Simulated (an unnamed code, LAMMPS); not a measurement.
# Gaps and forces of liquid (K,Na)(Br,F) at 1400 K (358 atoms) up the ladder of functionals, part 2 of 3

What does exact exchange change in liquid (K,Na)(Br,F) at 1400 K (358 atoms)?

unnamed code; Kohn-Sham DFT, PBE, PAW (set soft_2), plane waves.

The cell: 86 K, 93 Na, 57 Br and 122 F. The network of bonds at the start is that of the classical potential that made the cell. The ion parameters were fitted for water, not for melts. Only the Γ point is sampled, in a cell whose shortest periodic width is 22 Å.

So far. Step 4 (Functional r2SCAN (500 eV)): Forces differ from the reference by 34 meV/Å r.m.s., 10 % of their size; the pressure by -0.71 GPa and the gap by +0.60 eV. It took 17 s and 11 cycles; the reference's time can't be set against it, since the two runs asked for unlike analyses. Step 5 (Functional LDA): Forces differ from the reference by 87 meV/Å r.m.s., 26 % of their size; the pressure by -1.8 GPa and the gap by -0.21 eV.

### 6. Functional HSE06, support functions

HSE06 mixes in a quarter of exact exchange at short range, which counters self-interaction, at a higher cost. Besides, the program derives a nominal cutoff of 631 eV for this run, against the reference's 420 and the basis becomes support functions.

This step: Kohn-Sham DFT, HSE06, PAW (set soft_2), localised support functions (medium) (unnamed code).

Input file input.yaml:

```yaml
crystal:
  lattice:
    - [22.331, 0.0, 0.0]
    - [0.0, 22.331, 0.0]
    - [0.0, 0.0, 22.331]
  atoms:
    [... the 358 atom lines of step 3 ...]
kpoints:
  mp_grid: { grid: [1, 1, 1] }
hamiltonian:
  xc: hse06
scf:
  occupations: { method: gaussian, width: 0.05 }
  eigensolver: { kind: { support_functions: { accuracy: medium } } }
  mixing: { beta: 0.2 }
  max_iter: 150
output:
  forces: true
  stress: true
  populations: true
  dos:
    method: { smearing: { sigma: 0.08 } }
    de: 0.1
    projected: { site_lists: { Br: [Br], F: [F], K: [K], Na: [Na] } }
```

The run is started by

```sh
> dft run input.yaml --threads 32 --pin off --max-ram 143360MiB --backend cuda --events-out ev --progress --plain --runs-dir out
```

Numbers of over 12 decimals in the logs are rounded to 6 here.

What it wrote:

```text
Warning: scf.eigensolver.kind.support_functions: disabling space-group detection — the functions' gradient is summed over unrotated k-points, so no spatial operation reduces the k-mesh or symmetrises the density; time reversal is kept, so that k and −k are solved as one point where they differ and the mesh holds both, and exact exchange and, on two spinor components, a DFT+U term hold to it where the run has them: [...]
Warning: basis.ecutwfc = 631 eV, auto-derived: no grid that the accuracy of the support functions lays serves the files at the lower one that their records recommend; a deck with other species or settings can derive another value
settings of this run that can trade accuracy for cost: scf.eigensolver.kind.support_functions [...]
[...]
Crystal: 358 atoms, lattice volume = 11135.879 Å³
Basis set: ecut = 631 eV, 400991 PW (Γ), exchange–correlation on 384×384×384 points (8 copies of the dense FFT grid, shifted against one another)
Bands: 1719, of which v1, the nominal top of the filled ones, is band 1432 counted from 1 (1431 counted from 0)
Symmetry: 1 space group operations
k-points: 1
[...]
Eigensolver: Support functions (medium, 132×132×132 points, laid for a spacing of at most 0.179762 Å, radius 4.983549 Å, up to 5.686551 Å in less dense regions, 6 sites without an atom, 1 species' potentials softened for the grid, 4 wholly corrected for its errors in the mean over positions, [...]
[...]
Frozen-core exchange: fock
SCF iter   1: F=—  HF=-528704.947052 eV  |F-HF|=—  |Δ(HF+E_count)|=         —  Δρ=1.55e-1  dr2=3.46e3  ethr=1.00e-1
[...]
SCF iter   6: F=—  HF=-528338.186906 eV  |F-HF|=—  |Δ(HF+E_count)|=    3.72e0  Δρ=8.46e-3  dr2=1.02e1  ethr=2.03e-3  κ⁻¹=4.4e-4(r=4)
SCF iter   7: F=—  HF=-528337.700273 eV  |F-HF|=—  |Δ(HF+E_count)|=   4.87e-1  Δρ=6.85e-3  dr2=5.96e0  ethr=3.55e-4  κ⁻¹=3.4e-4(r=5)
[...]
SCF iter  29: F=—  HF=-528338.834412 eV  |F-HF|=—  |Δ(HF+E_count)|=   3.56e-6  Δρ=3.24e-6  dr2=8.92e-7  ethr=9.25e-11  κ⁻¹=2.7e-6(r=8)
[...]
SCF iter  31: F=-528338.834411 eV  HF=-528338.834411 eV  |F-HF|=2.91e-9  |Δ(HF+E_count)|=   7.89e-7  Δρ=1.12e-6  dr2=1.74e-7  ethr=1.89e-11
No other occupation of the levels around the gap (3.682 eV) was tried. Of the excitations found among 13 occupied and 13 unoccupied levels over 5.11 eV the one that comes closest to being self-consistent, from an occupied level near Br atom 199 (100 % of it band 1431) into an unoccupied one near F atom 310 (100 % of it band 1432), [...]
SCF 1 converged in 31 iterations: F = -528338.865441 eV  dr2 = 1.74e-7
[...]
output.dos: on the support functions the solved levels are converged up to 4.904 eV from the Fermi level, so that the curves end at 4.444 eV, below the run's highest bands: a larger scf.n_extra_bands or scf.max_iter (beside forces or a stress its default or more) can extend them
SCF converged after 31 iterations
Stability not checked: this state was not tested for a lower state beside it, because the mixer in use, unlike msr1, does not test its closes by its own steps (another_mixer; see scf.mixing.algorithm and scf.lower_state_search)
Free energy (F): -528338.865441 eV
Frozen-core exchange: fock
[...]
Internal energy: -528338.865441 eV  (E = F + TS)
E sigma→0 (E₀):  -528338.865441 eV
Fermi energy:    1.190454 eV
[...]
Σ components = -528338.865441   (vs F -528338.865441, Δ=0.00e0)
Long-range exchange: its coarse grid errs by some 3.1e-4 eV a cell, by an estimate without the compensation charges of PAW files and what lies past its reach
--- Forces (eV/Å), atoms counted from 1 ---
[... 358 lines of forces left out ...]
  max |Σ_I F_I| component: 2.05e-3 eV/Å
--- Stress (GPa, compression-positive) ---
       -2.306851      -0.251800      -0.027711
       -0.251800      -2.336666       0.048445
       -0.027711       0.048445      -2.094897
  P = ⅓ Tr σ = -2.2461 GPa (-22.461 kbar)
--- Band table (eV) ---
[... left out ...]
  guard bands above this table: 175 of the run's 1719 bands (output.publish_guard_bands: true publishes all)
--- Löwdin populations: 358 sites ---
  site symbol       q [e]
[... 358 lines, one an atom, left out ...]
  spilling = 0.003584 (of n_electrons = 2864.000000)
```

Elapsed: 1.8 min, on 1 × NVIDIA GB200 with 32 threads of Arm Neoverse V2, shared host; peak memory 10 GiB.

That memory is the host's.

The program notes that the band table was not solved further than the SCF left it and it switched symmetry off.

Keys that differ from the reference: hamiltonian.xc = "hse06", support_functions.accuracy = "medium", scf.max_iter = 150 and scf.mixing.beta = 0.2.

Forces differ from the reference by 31 meV/Å r.m.s., 9.2 % of their size; the pressure by -0.37 GPa and the gap by +1.1 eV. It took 1.8 min and 31 cycles; the reference's time can't be set against it, since the two runs asked for unlike analyses.

### 7. Functional PBEsol

PBEsol restores the gradient expansion of exchange for slowly varying densities and usually gives shorter bonds in solids than PBE.

This step: Kohn-Sham DFT, PBEsol, PAW (set soft_2), plane waves (unnamed code).

input.yaml, the sections that differ from step 6:

```yaml
hamiltonian:
  xc: pbesol
scf:
  occupations: { method: gaussian, width: 0.05 }
output:
  forces: true
  stress: true
  populations: true
  dos:
    method: { smearing: { sigma: 0.08 } }
    de: 0.1
    projected: { site_lists: { Br: [Br], F: [F], K: [K], Na: [Na] } }
  eigenvalues: true
# crystal, kpoints: as in step 6
```

What it wrote:

```text
[...]
GPU FFT provider: cuFFT
GPU libraries: cuBLAS 13.8.1, cuFFT 12.4.0, cuSOLVER 12.3.2
[...]
Crystal: 358 atoms, lattice volume = 11135.879 Å³
Basis set: ecut = 420 eV, 217471 PW (Γ), exchange–correlation on 300×300×300 points (8 copies of the dense FFT grid, shifted against one another)
Bands: 1790, of which v1, the nominal top of the filled ones, is band 1432 counted from 1 (1431 counted from 0)
Symmetry: 1 space group operations
[...]
k-points: 1
[...]
GPU buffer pool allocated for 3375000 grid points (all kernels)
[...]
SCF iter   1: F=—  HF=-521663.808507 eV  |F-HF|=—  |Δ(HF+E_count)|=         —  Δρ=5.63e-3  dr2=2.42e0  ethr=1.77e-3  ⟨swp⟩=6.0  Hψ=7691  notcnv=0  defer=307
[...]
SCF iter  10: F=—  HF=-521663.174188 eV  |F-HF|=—  |Δ(HF+E_count)|=   2.34e-6  Δρ=2.55e-6  dr2=5.08e-7  ethr=3.51e-11  ⟨swp⟩=3.0  Hψ=2694  notcnv=0  defer=351
SCF iter  11: F=-521663.174188 eV  HF=-521663.174188 eV  |F-HF|=3.78e-8  |Δ(HF+E_count)|=   6.18e-8  Δρ=5.14e-7  dr2=2.96e-8  ethr=3.49e-12  ⟨swp⟩=18.0  Hψ=11436  notcnv=0
SCF 1 converged in 11 iterations: F = -521663.174188 eV  dr2 = 2.96e-8
[...]
SCF converged after 11 iterations
Free energy (F): -521663.174188 eV
[...]
Internal energy: -521663.174188 eV  (E = F + TS)
E sigma→0 (E₀):  -521663.174188 eV
Fermi energy:    1.421541 eV
[...]
Σ components = -521663.174188   (vs F -521663.174188, Δ=0.00e0)
--- Forces (eV/Å), atoms counted from 1 ---
[... 358 lines of forces left out ...]
  max |Σ_I F_I| component: 7.43e-5 eV/Å
--- Stress (GPa, compression-positive) ---
       -2.546970      -0.235089      -0.017416
       -0.235089      -2.576555       0.033812
       -0.017416       0.033812      -2.352272
  P = ⅓ Tr σ = -2.4919 GPa (-24.919 kbar)
--- Band table (eV) ---
[... left out ...]
--- Löwdin populations: 358 sites ---
  site symbol       q [e]
[... 358 lines, one an atom, left out ...]
  spilling = 0.004162 (of n_electrons = 2864.000000)
```

The job ended after 9.3 s (1 × NVIDIA GB200 with 32 threads; peak memory 4 GiB; 33 s of CPU time).

That memory is the host's; the program planned up to 38.2 GiB on the GPU.

Forces differ from the reference by 38 meV/Å r.m.s., 11 % of their size; the pressure by -0.61 GPa and the gap by +0.032 eV.

### 8. Functional PBE0, support functions

PBE0 mixes in a quarter of exact exchange at all ranges. Besides, the program derives a nominal cutoff of 631 eV for this run, against the reference's 420 and the basis becomes support functions.

This step: Kohn-Sham DFT, PBE0, PAW (set soft_2), localised support functions (medium) (unnamed code).

input.yaml, the sections that differ from step 7:

```yaml
hamiltonian:
  xc: pbe0
scf:
  occupations: { method: gaussian, width: 0.05 }
  eigensolver: { kind: { support_functions: { accuracy: medium } } }
  mixing: { beta: 0.2 }
  max_iter: 150
output:
  forces: true
  stress: true
  populations: true
  dos:
    method: { smearing: { sigma: 0.08 } }
    de: 0.1
    projected: { site_lists: { Br: [Br], F: [F], K: [K], Na: [Na] } }
# crystal, kpoints: as in step 7
```

What it wrote:

```text
[...]
Crystal: 358 atoms, lattice volume = 11135.879 Å³
Basis set: ecut = 631 eV, 400991 PW (Γ), exchange–correlation on 384×384×384 points (8 copies of the dense FFT grid, shifted against one another)
Bands: 1719, of which v1, the nominal top of the filled ones, is band 1432 counted from 1 (1431 counted from 0)
Symmetry: 1 space group operations
k-points: 1
[...]
Frozen-core exchange: fock
SCF iter   1: F=—  HF=-528725.530334 eV  |F-HF|=—  |Δ(HF+E_count)|=         —  Δρ=1.49e-1  dr2=3.02e3  ethr=1.00e-1
[...]
SCF iter   6: F=—  HF=-528380.332814 eV  |F-HF|=—  |Δ(HF+E_count)|=    7.18e0  Δρ=9.43e-3  dr2=1.24e1  ethr=1.47e-3  κ⁻¹=7.5e-4(r=4)
SCF iter   7: F=—  HF=-528379.891040 eV  |F-HF|=—  |Δ(HF+E_count)|=   4.42e-1  Δρ=8.66e-3  dr2=6.45e0  ethr=4.31e-4  κ⁻¹=2.5e-4(r=5)
[...]
SCF iter  32: F=—  HF=-528380.458501 eV  |F-HF|=—  |Δ(HF+E_count)|=   1.28e-3  Δρ=3.38e-6  dr2=1.11e-6  ethr=2.43e-10  κ⁻¹=9.2e-5(r=8)
[...]
SCF iter  34: F=-528380.458511 eV  HF=-528380.458512 eV  |F-HF|=2.83e-7  |Δ(HF+E_count)|=   3.61e-6  Δρ=2.56e-6  dr2=5.77e-7  ethr=3.01e-11
[...]
SCF 1 converged in 34 iterations: F = -528380.481972 eV  dr2 = 5.77e-7
[...]
SCF converged after 34 iterations
[...]
Free energy (F): -528380.481972 eV
Frozen-core exchange: fock
[...]
Internal energy: -528380.481972 eV  (E = F + TS)
E sigma→0 (E₀):  -528380.481972 eV
Fermi energy:    1.165856 eV
[...]
E_exx,outside = -0.000015  (E_exx less half of what E_band holds of it)
[...]
Σ components = -528380.481972   (vs F -528380.481972, Δ=0.00e0)
[...]
--- Forces (eV/Å), atoms counted from 1 ---
[... 358 lines of forces left out ...]
  max |Σ_I F_I| component: 6.82e-4 eV/Å
--- Stress (GPa, compression-positive) ---
       -2.317168      -0.251747      -0.027600
       -0.251747      -2.346904       0.048012
       -0.027601       0.048012      -2.105549
  P = ⅓ Tr σ = -2.2565 GPa (-22.565 kbar)
--- Band table (eV) ---
[... left out ...]
[...]
--- Löwdin populations: 358 sites ---
  site symbol       q [e]
[... 358 lines, one an atom, left out ...]
  spilling = 0.003588 (of n_electrons = 2864.000000)
```

It took 2.2 min on 1 × NVIDIA GB200 with 32 threads; peak memory 10 GiB.

That memory is the host's.

Keys that differ from the reference: hamiltonian.xc = "pbe0", support_functions.accuracy = "medium", scf.max_iter = 150 and scf.mixing.beta = 0.2.

Forces differ from the reference by 32 meV/Å r.m.s., 9.4 % of their size; the pressure by -0.38 GPa and the gap by +1.8 eV. It took 2.2 min and 34 cycles; the reference's time can't be set against it, since the two runs asked for unlike analyses.

### 9. The ladder side by side

Each row is set against the plane-wave reference (Kohn-Sham DFT, PBE, PAW (set soft_2), plane waves; r.m.s. force component 0.338 eV/Å). Times are for 1 × NVIDIA GB200 with 32 threads of Arm Neoverse V2, shared host. The reference's time includes grids, which some other runs skip.

```csv
run,"Δ force, r.m.s. (meV/Å)",share of r.m.s. force (%),Δ pressure (GPa),Δ gap (eV),cycles,time,host memory (GiB)
reference,-,-,-,-,10,9.9 s,4.0
functional r2SCAN (500 eV),34.1,10.1,-0.711,0.597,11,17 s,5.2
functional LDA,87.2,25.8,-1.76,-0.206,11,9.2 s,4.2
"functional HSE06, support functions",31.2,9.25,-0.365,1.10,31,1.8 min,10
functional PBEsol,37.9,11.2,-0.611,0.0321,11,9.3 s,4.0
"functional PBE0, support functions",31.9,9.44,-0.376,1.84,34,2.2 min,10
```

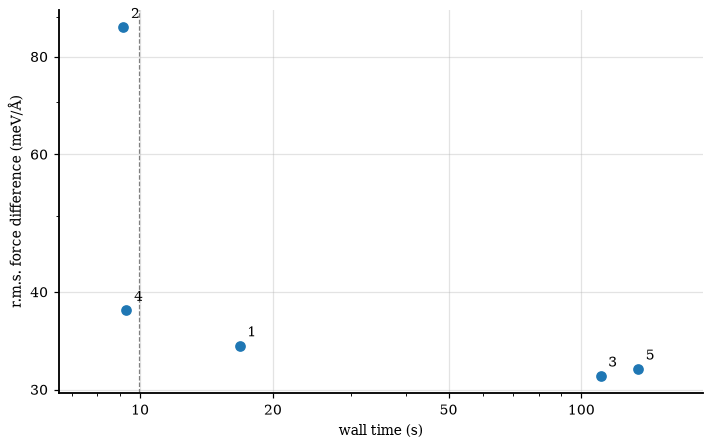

Force difference from the reference against wall time; the dashed line marks the reference's time. Points: 1 functional r2SCAN (500 eV); 2 functional LDA; 3 functional HSE06, support functions; 4 functional PBEsol; 5 functional PBE0, support functions.

### 10. The reference in detail

The comparisons rest on this run, so its electronic structure is set out here.

Length of the force by element:

```csv
element,coordination,atoms,mean length of the force (eV/Å),spread,least,most
Br,all,57,0.437,0.192,0.106,1.07
F,all,122,0.501,0.238,0.086,1.25
K,all,86,0.531,0.264,0.107,1.42
Na,all,93,0.609,0.277,0.0704,1.29
```

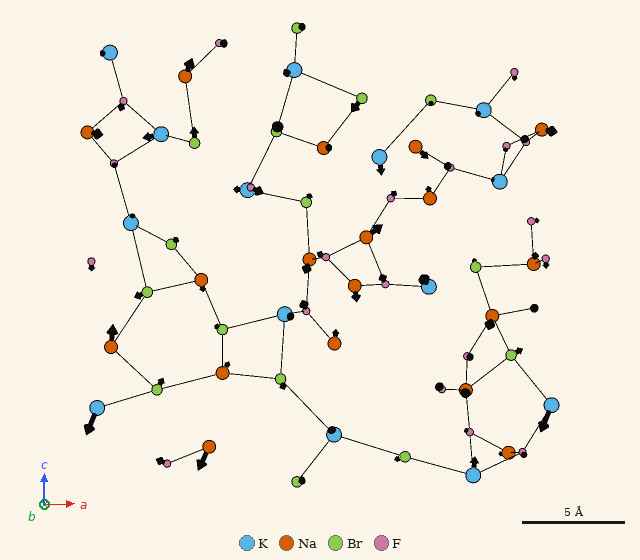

Forces as arrows; the longest in the cell is 1.42 eV/Å. Drawn is a slice 4 Å thick, seen along the normal of the ac plane. Bonds to atoms that aren't drawn are left out.

Löwdin charges by element (they lack the spilled electrons, 0.032 e an atom on average):

```csv
element,coordination,atoms,mean charge (e),spread,least,most
Br,all,57,-0.651,0.022,-0.697,-0.591
F,all,122,-0.776,0.0077,-0.795,-0.753
K,all,86,0.825,0.0304,0.757,0.875
Na,all,93,0.779,0.031,0.667,0.829
```

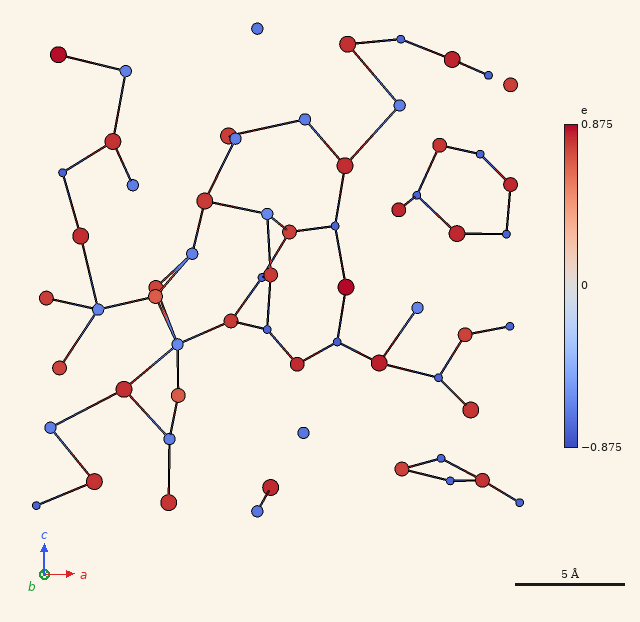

Atoms coloured by Löwdin charge. Drawn is a slice 4 Å thick, seen along the normal of the ac plane. Bonds to atoms that aren't drawn are left out.

States in the cell by windows of 1 eV, zero at the Fermi level; some projections on atomic orbitals stand beside the total:

```csv
from (eV),to (eV),total,F p,Br p,Na s,K s
-10,-5,0.0,0.0,0.0,0.0,0.0
-5,-4,31.7,28.4,1.6,0.9,0.2
-4,-3,373.0,299.9,56.3,7.4,3.9
-3,-2,543.1,331.1,195.1,4.6,5.0
-2,-1,126.4,49.7,73.6,0.8,0.9
-1,1,0.0,0.0,0.0,0.0,0.0
1,2,14.8,0.4,0.5,5.8,6.2
2,3,50.3,1.7,2.0,20.7,18.6
3,4,109.0,3.4,3.4,38.6,37.2
4,5,181.4,3.3,2.8,39.7,39.0
```

The curve was stored every 0.10 eV, coarse against its broadening of 0.08 eV, so these counts are rough.

Between -26 and -10 eV lie 1432 more states.

The stored curve holds about 2506 of the 2864 electrons; the rest, give or take the few that broadening carries across the Fermi level, lie in deeper levels below its range.

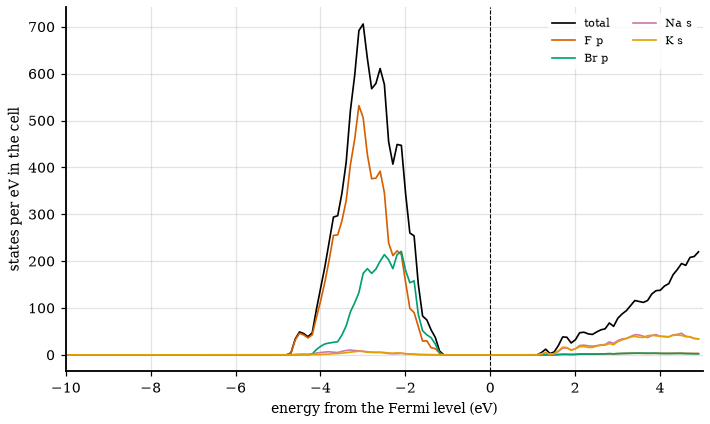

Total and projected density of states, with the broadening of the input.

Not all projections were asked for or kept, so they needn't add up to the total.

(Part 2 of 3 ends here.)

[Logs are printed without paths, hosts, clocks, repeated set-up lines and the standing remarks that a program may print on its own settings, such as how far it seeks lower states.]

[Hosts, paths, dates, database ids (printed as entryN), source tags and the programs' standing remarks are cut or masked in the printed files.]
